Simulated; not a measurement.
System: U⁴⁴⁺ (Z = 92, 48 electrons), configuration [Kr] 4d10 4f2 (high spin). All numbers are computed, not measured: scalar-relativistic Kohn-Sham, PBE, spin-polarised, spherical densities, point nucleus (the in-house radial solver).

```
Z 92
configuration [Kr] 4d10 4f2 5s0 5p0
relativity scalar-relativistic
functional pbe,pbe
spin polarised
nucleus point
c 137.035999084
```

Launched within a batch that task.json describes:
```bash
python run_ks.py task.json out
```

Wanted: the reduced density gradient s and the kinetic indicator α = (τ − τW)/τunif, the ingredients of GGAs and meta-GGAs.

s starts near 1.33 at the inner end, has maxima between the shells at r = 0.012 bohr (0.75), 0.060 bohr (0.47) and 0.17 bohr (0.57), and grows in the tail, to 8.9 at 0.74 bohr (off the top of the plot). α peaks at r = 0.019 bohr (1.4), 0.078 bohr (1.3) and 0.22 bohr (1.7), where shells overlap, and is small where one s orbital dominates. In the tail α rises again, to 13.3 at the end, as it does where the highest occupied level has l > 0.

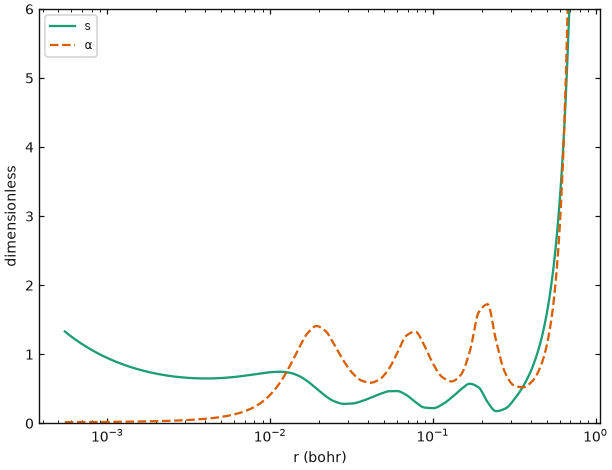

Timing: the run behind this needed 0.36 s of wall time on one thread of Intel Xeon Platinum 8259CL. The host was shared with other jobs.
